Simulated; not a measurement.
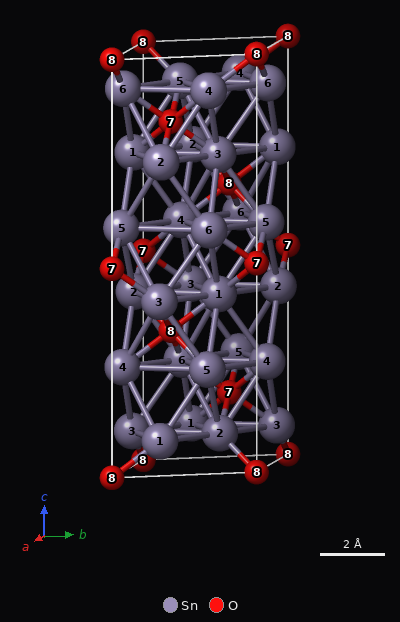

*The input geometry (ball-and-stick view of the cell 3 times as large as that of the calculation, set on its symmetry axes, seen slightly off an axis; atoms are numbered from 1 in the order of the input). An atom can appear more than once, as a periodic image.*

Near neighbours in the periodic cell (some may lie outside the picture): Sn has 2 O at 1.94 Å and 12 Sn at 2.73 to 2.83 Å; O has 6 Sn at 1.94 Å.

Single-point calculation of Sn3O

System: Sn3O (8 atoms in the cell).
Method: DFT PBEsol, scalar-relativistic, plane waves, PAW, no spin polarisation.

Figures and captions count atoms from 1; the log counts them from 0 in places.

**The input**
```yaml
crystal:
  lattice:
    - [2.4032535514, 1.3875190848, 4.4376624365]
    - [-2.4032535514, 1.3875190848, 4.4376624365]
    - [0.0, -2.7750381696, 4.4376624365]
  atoms:
    - { symbol: Sn, position: [0.09, 0.41, 0.75] }
    - { symbol: Sn, position: [0.75, 0.09, 0.41] }
    - { symbol: Sn, position: [0.41, 0.75, 0.09] }
    - { symbol: Sn, position: [0.91, 0.59, 0.25] }
    - { symbol: Sn, position: [0.25, 0.91, 0.59] }
    - { symbol: Sn, position: [0.59, 0.25, 0.91] }
    - { symbol: O, position: [0.5, 0.5, 0.5] }
    - { symbol: O, position: [0.0, 0.0, 0.0] }
basis:
  ecutwfc: 420
kpoints:
  mp_grid: { grid: [6, 6, 6] }
hamiltonian:
  xc: pbesol
scf:
  occupations: { method: gaussian, width: 0.1 }
output:
  forces: true
  stress: true
  eigenvalues: true
```

Command:
```bash
dft run input.yaml --threads 4 --pin off --max-ram 12288MiB --backend cpu --events-out ev --progress --plain --runs-dir out
```

**The program's output**
```
Engine: dft, x86_64-unknown-linux-gnu
Pseudopotentials: kind: paw
Pseudopotential: Sn, paw, valence charge 14, recommended cutoff 420 eV (normal), Sn.paw
Pseudopotential: O, paw, valence charge 6, recommended cutoff 420 eV (normal), O.paw
Functional definition: PBEsol
  exchange = pbesol_x
  correlation = pbesol_c
Crystal: 8 atoms, lattice volume = 88.786 Å³
Basis set: ecut = 420 eV, 1725 PW (Γ), exchange–correlation on 72×72×72 points (8 copies of the dense FFT grid, shifted against one another)
Bands: 58, of which v1, the nominal top of the filled ones, is band 48 counted from 1 (47 counted from 0)
Symmetry: 12 space group operations
Space group: R-3c (ITA 167), of the structure as read, at distance tolerance 4.5e-5 Å
k-points: 32 of 216
Non-local potential: Sn, projectors of the file, l = 0: 2, l = 1: 2, l = 2: 2, l = 3: 2
Non-local potential: O, projectors of the file, l = 0: 2, l = 1: 2, l = 2: 1
PAW form: soft (Blöchl's): semilocal exchange-correlation on the pseudo side does not see the compensation charge
PAW frozen core: Sn, regenerated for the run's functional, and the local potential with it (the file was generated under x = pbe(κ = 0.804, μ = 0.2195149727645171), c = pbe(β = 0.06672455060314922))
PAW frozen core: O, regenerated for the run's functional, and the local potential with it (the file was generated under x = pbe(κ = 0.804, μ = 0.2195149727645171), c = pbe(β = 0.06672455060314922))
PAW one-centre angular grid: Sn, 590 points (default); XC on 64 Gauss nodes
PAW one-centre angular grid: O, 110 points (default); XC on 64 Gauss nodes
Initial density: superposition of atomic densities (neutral atoms: chi_scale 0, normalization atom), corrected by the library's trained network
Initial wavefunctions: pseudopotential atomic-orbital guess
Functional: x = pbesol(κ = 0.804, μ = 0.12345679012345678), c = pbesol(β = 0.046)
SCF iter   1: F=—  HF=-36785.901022 eV  |F-HF|=—  |Δ(HF+E_count)|=         —  Δρ=1.57e-2  dr2=1.50e-1  ethr=1.77e-3  ⟨swp⟩=10.1  Hψ=10186  notcnv=0  defer=21
preconditioner: auto → Kerker (q_TF=auto, 2.764 Å⁻¹)  [metal: Δε(μ)=0.008 eV  Ē_g=22.013 eV  σ=0.100 eV  W_gap=0.05  n_scr=26 (ndim 8)  ℏωp=38.6 eV  f_vac=0.000  D(μ)=3.80/eV (n_scr^D=26)]
SCF iter   2: F=—  HF=-36785.863877 eV  |F-HF|=—  |Δ(HF+E_count)|=   3.71e-2  Δρ=8.86e-3  dr2=4.84e-2  ethr=1.56e-4  ⟨swp⟩=2.5  Hψ=2641  notcnv=0  defer=36
SCF iter   3: F=—  HF=-36785.845261 eV  |F-HF|=—  |Δ(HF+E_count)|=   1.86e-2  Δρ=2.08e-3  dr2=3.90e-3  ethr=5.04e-5  ⟨swp⟩=2.9  Hψ=3263  notcnv=0  defer=36
SCF iter   4: F=—  HF=-36785.844078 eV  |F-HF|=—  |Δ(HF+E_count)|=   1.18e-3  Δρ=7.03e-4  dr2=2.61e-4  ethr=4.07e-6  ⟨swp⟩=2.1  Hψ=3212  notcnv=0  defer=36
SCF iter   5: F=—  HF=-36785.844014 eV  |F-HF|=—  |Δ(HF+E_count)|=   6.44e-5  Δρ=1.94e-4  dr2=1.98e-5  ethr=2.72e-7  ⟨swp⟩=2.7  Hψ=3277  notcnv=0  defer=36
SCF iter   6: F=—  HF=-36785.844007 eV  |F-HF|=—  |Δ(HF+E_count)|=   7.01e-6  Δρ=1.97e-5  dr2=2.49e-7  ethr=2.07e-8  ⟨swp⟩=3.3  Hψ=3564  notcnv=0  defer=36
SCF iter   7: F=-36785.844007 eV  HF=-36785.844007 eV  |F-HF|=2.11e-8  |Δ(HF+E_count)|=   2.62e-8  Δρ=4.89e-6  dr2=2.53e-8  ethr=1.04e-10  ⟨swp⟩=15.0  Hψ=10315  notcnv=0
SCF 1 converged in 7 iterations: F = -36785.844007 eV  dr2 = 2.53e-8
  greatest PAW one-centre occupation: 0.996 electrons in one spin orbital (limit 2), on the Sn atom at site 4 (counted from 0), in its partial waves of l = 2
```

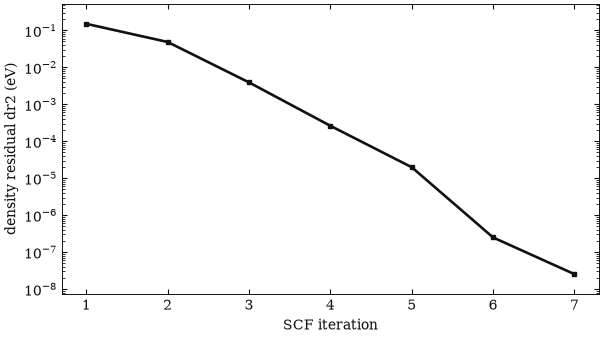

*Convergence of the self-consistent field: density residual dr2 against the SCF iteration.*

The residual falls at every step.

```
SCF converged after 7 iterations
Free energy (F): -36785.844007 eV
Harris-Foulkes:  -36785.844007 eV  (|F-HF|=2.11e-8)
Internal energy: -36785.825115 eV  (E = F + TS)
E sigma→0 (E₀):  -36785.834561 eV
Entropy (-TS):   -0.018892 eV (-2.362 meV/atom)
Fermi energy:    25.639985 eV
--- Per-component energies (eV) ---
  E_band       = 707.981231
  E_kinetic    = 1618.833811
  E_local      = -2472.851068  (includes V_loc(G=0)·N_el)
  E_nonlocal   = -67.761637
  E_hartree    = 2343.144473
  E_xc         = -2474.034370
  E_vxc        = -837.455122  (∫ρ·V_xc dr)
  E_paw        = -24712.049238  (= ΣΔE_a)
  E_vpaw       = -2219.085153  (= ΣTr[D̂ρ^β])
  E_aug_tail   = 0.005159  (compensation charges beyond the density's cutoff)
  E_ewald      = -11022.891859
  E_core_change = 1.779614  (= ΣΔE_core)
  E_smearing   = -0.018892  (= −TS)
  E_closure    = -0.000000  (closes the sum)
  Σ components = -36785.844007   (vs F -36785.844007, Δ=0.00e0)
--- Forces (eV/Å), atoms counted from 1 ---
  atom   1  Sn    -5.86799860     0.00000000     0.00000000
  atom   2  Sn     2.93399930    -5.08183585     0.00000000
  atom   3  Sn     2.93399930     5.08183585    -0.00000000
  atom   4  Sn     5.86799860    -0.00000000     0.00000000
  atom   5  Sn    -2.93399930     5.08183585    -0.00000000
  atom   6  Sn    -2.93399930    -5.08183585     0.00000000
  atom   7  O      0.00000000    -0.00000000     0.00000000
  atom   8  O      0.00000000     0.00000000     0.00000000
  max |Σ_I F_I| component: 2.66e-15 eV/Å
--- Stress (GPa, compression-positive) ---
      210.995004       0.000000      -0.000000
       -0.000000     210.995004      -0.000000
       -0.000000      -0.000000     226.676985
  P = ⅓ Tr σ = 216.2223 GPa (2162.223 kbar)
--- Band table (eV; the first three rows and the last of 32) ---
  k-point 0: bands = ["-2.6502", "-1.6215", "1.3155", "1.3155", "1.5305", "1.9107", "1.9107", "1.9293", "2.0490", "2.0854", "2.0854", "2.2028", "2.2028", "2.2937", "2.3225", "2.3412", "2.3412", "2.4263", "2.4263", "2.5441", "2.5441", "2.5544", "2.6765", "2.7605", "2.8789", "2.8789", "2.9142", "2.9142", "2.9615", "2.9615", "3.5901", "4.4122", "12.2130", "12.2899", "12.2899", "12.6509", "14.5163", "14.6476", "14.6476", "16.9846", "18.3353", "18.3353", "19.5632", "20.8374", "20.8374", "24.6242", "25.2247", "25.2247", "25.9405", "26.2448", "26.2448", "26.6925", "29.4001", "30.8261", "30.8261", "32.3697", "32.3697", "33.2923"]
  k-point 1: bands = ["-2.5900", "-1.7112", "1.3787", "1.3916", "1.5680", "1.8434", "1.8589", "1.9439", "1.9746", "2.0651", "2.1352", "2.1455", "2.1532", "2.2840", "2.2879", "2.3532", "2.3713", "2.4119", "2.4260", "2.4986", "2.5771", "2.6908", "2.7051", "2.7777", "2.8396", "2.8427", "2.8847", "2.9276", "3.0117", "3.0582", "3.6287", "4.3987", "11.5732", "12.0000", "12.5900", "12.6199", "14.1179", "14.2632", "15.2355", "17.3049", "17.6551", "18.7092", "21.0572", "21.1904", "21.3126", "23.7132", "24.4280", "24.8498", "25.9027", "26.1298", "26.4750", "28.3061", "29.4074", "30.6510", "31.0079", "31.4053", "32.1636", "33.2500"]
  k-point 2: bands = ["-2.4248", "-1.9303", "1.4952", "1.5406", "1.5890", "1.7166", "1.7898", "1.8541", "1.9520", "1.9706", "2.0717", "2.1173", "2.2095", "2.2213", "2.2985", "2.4181", "2.4219", "2.4597", "2.5336", "2.5388", "2.5957", "2.6392", "2.7196", "2.7936", "2.8090", "2.9136", "2.9563", "2.9813", "3.0358", "3.0692", "3.7592", "4.2553", "11.0464", "11.4295", "12.4933", "12.7700", "13.3566", "13.5688", "16.4394", "17.1401", "18.9702", "19.6335", "21.1988", "21.3938", "21.7696", "21.7857", "24.7598", "25.6306", "26.1193", "26.5342", "26.7067", "28.3720", "29.8334", "30.1516", "31.7696", "32.5228", "32.5231", "33.6300"]
  k-point 31: bands = ["-2.1770", "-2.1770", "1.6219", "1.6219", "1.6219", "1.6219", "1.8240", "1.8240", "2.1535", "2.1535", "2.1535", "2.1535", "2.1612", "2.1612", "2.3630", "2.3630", "2.3630", "2.3630", "2.4213", "2.4213", "2.6774", "2.6774", "2.6774", "2.6774", "2.8746", "2.8746", "2.9611", "2.9611", "2.9611", "2.9611", "3.9050", "3.9050", "11.3382", "11.3382", "13.0479", "13.0479", "13.0479", "13.0479", "16.8164", "16.8164", "20.8167", "20.8167", "20.8167", "20.8167", "22.0127", "22.0127", "25.3695", "25.3695", "25.3695", "25.3695", "26.1067", "26.1067", "29.5888", "29.5888", "29.5888", "29.5888", "32.9840", "32.9840"]
```

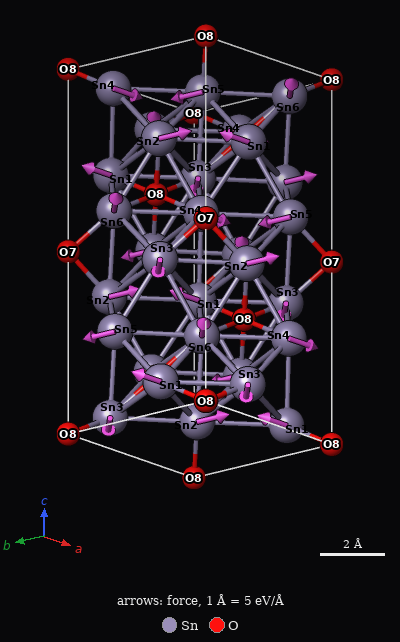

*Forces on the atoms as pink arrows (ball-and-stick view of the cell 3 times as large as that of the calculation, set on its symmetry axes, seen at an oblique angle; atoms are numbered from 1 in the order of the input).*

The largest act on all 6 Sn atoms (5.87 eV/Å). The geometry is not a stationary point of this energy.

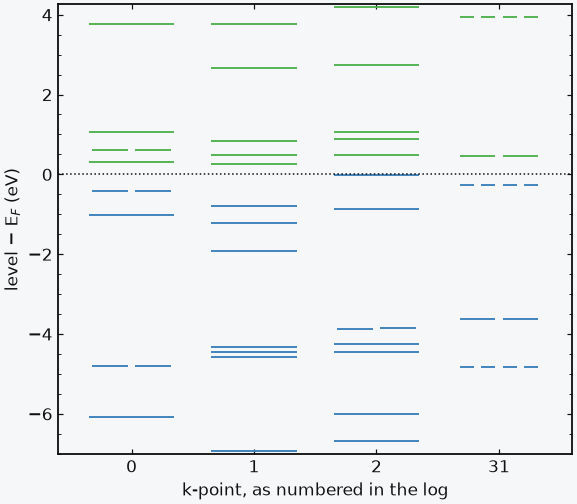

*Kohn–Sham levels near the Fermi level (dotted) at the few k-points that the log prints; levels within 0.02 eV of each other stand side by side.*

The system is metallic on the full mesh.

**Key numbers**

- outcome: converged
- space group (tolerance 0.01 Å): R-3c (167)
- electrons treated: 96
- free energy: −36785.8440 eV
- Fermi energy: 25.640 eV
- gap on the k-point mesh: none (metallic)
- pressure: 216.22 GPa
- largest force (length of the vector): 5.868 eV/Å
- hardware: 4 threads of Intel Xeon (Granite Rapids), 32 GiB of memory available, shared host
- wall time: 1.6 s (CPU time 5.8 s)
- peak memory: 0.57 GiB

**Notes**

The cell is under a pressure of 216 GPa at this level, so it is not at its equilibrium volume.
